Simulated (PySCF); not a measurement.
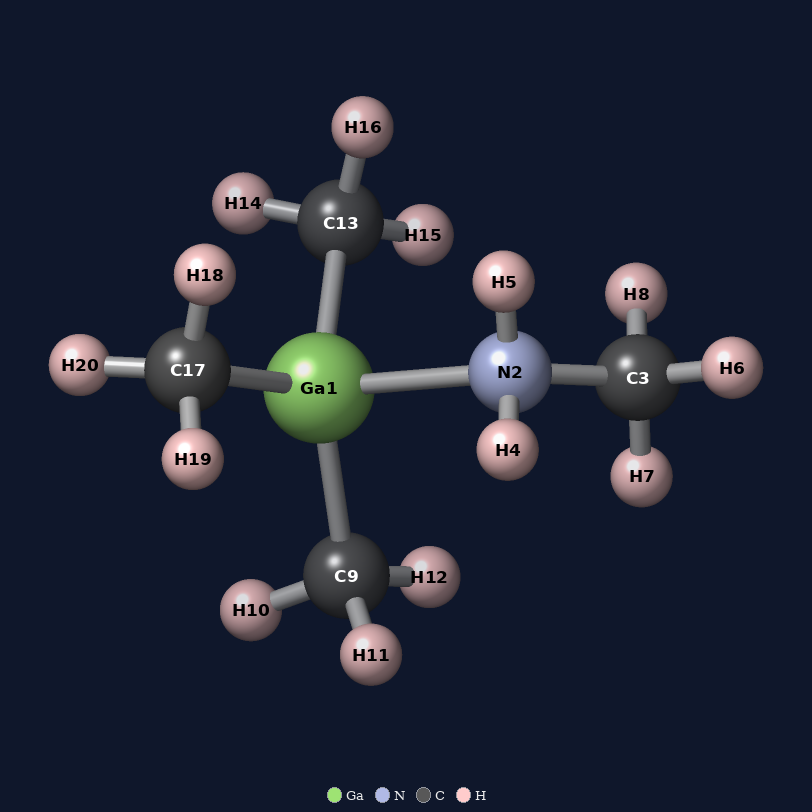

Computed geometry: PBE0-D3(BJ)/def2-SVP optimisation. No frequency run is at hand to confirm it as a minimum. Level of theory: PBE/pcJ-1 (pcSseg-1 on Ga) indirect spin-spin coupling, non-relativistic, gas phase (PySCF 2.14.0). Isotopes: 13C, 1H, 15N.

Give the spin–spin coupling constants of these pairs, with the number of bonds between them: N2/C3, N2/H4, N2/H5, N2/H8, N2/C17, N2/C9, N2/H6, N2/C13, N2/H7, N2/H20.

```
   pair  bonds apart  J (Hz)
 N2, C3            1    −3.1
 N2, H4            1   −64.0
 N2, H5            1   −64.0
 N2, H8            2    −1.6
N2, C17            2    −2.5
 N2, C9            2    −1.7
 N2, H6            2     0.9
N2, C13            2    −1.6
 N2, H7            2    −1.6
N2, H20            3    −4.4
```

Time and hardware: the PBE/pcJ-1 Ga:pcSseg-1 indirect spin-spin coupling run behind this (20 atoms in its input) took 71 s (wall time) on one thread of Arm Neoverse V1, with a peak memory of 1.5 GiB. The host was shared with other jobs.
